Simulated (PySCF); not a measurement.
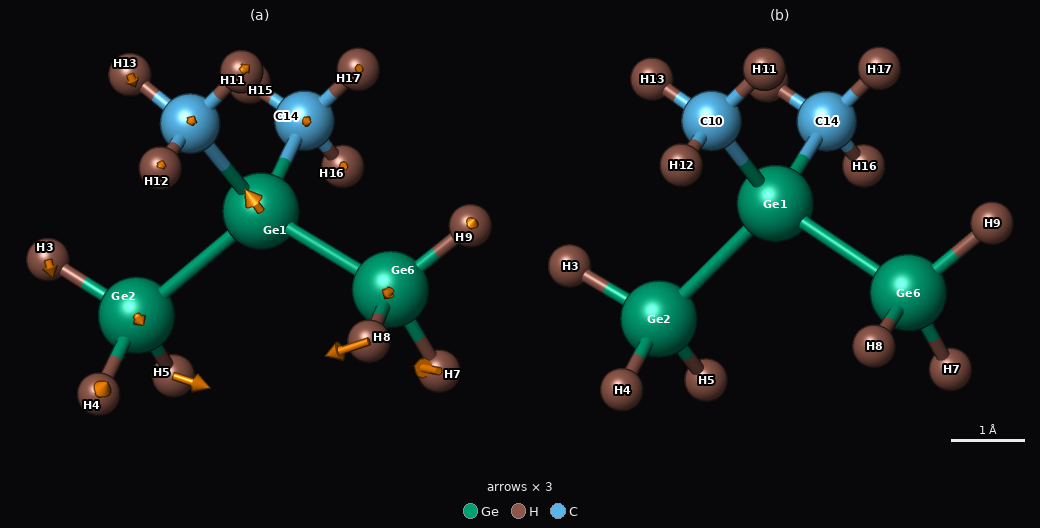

The structure of C₂H₁₂Ge₃ before (left) and after (right) a relaxation, at one scale. The orange arrows give the displacements, magnified 3 times.

A ball-and-stick model, seen from a free direction.

The start comes from GFN2-xTB. Its atoms were then displaced at random by about 0.03 Å.

All numbers below come from PBE0-D3(BJ)/def2-SVP geometry optimisation, gas phase (PySCF 2.14.0, density-fitted response routines). 

> Summarise the run.

H8 moves most after the best rigid fit: 0.23 Å. By element the largest moves are H 0.23 Å, Ge 0.14 Å, C 0.05 Å. Some distances before and after: Ge1–C10 2.073 → 1.963 Å, Ge6–H9 1.440 → 1.544 Å, Ge1–Ge6 2.357 → 2.427 Å, C14–H15 1.048 → 1.100 Å. Among the angles between lasting bonds that change: Ge1–Ge6–H8 118.4° → 111.1°, Ge2–Ge1–Ge6 116.2° → 109.0°, Ge1–C14–H16 104.5° → 110.8°. After 7 geometry steps the energy has fallen by 0.531 eV. The run took 7 min on 1 thread of Intel(R) Xeon(R) Processor @ 2.50GHz (shared host).
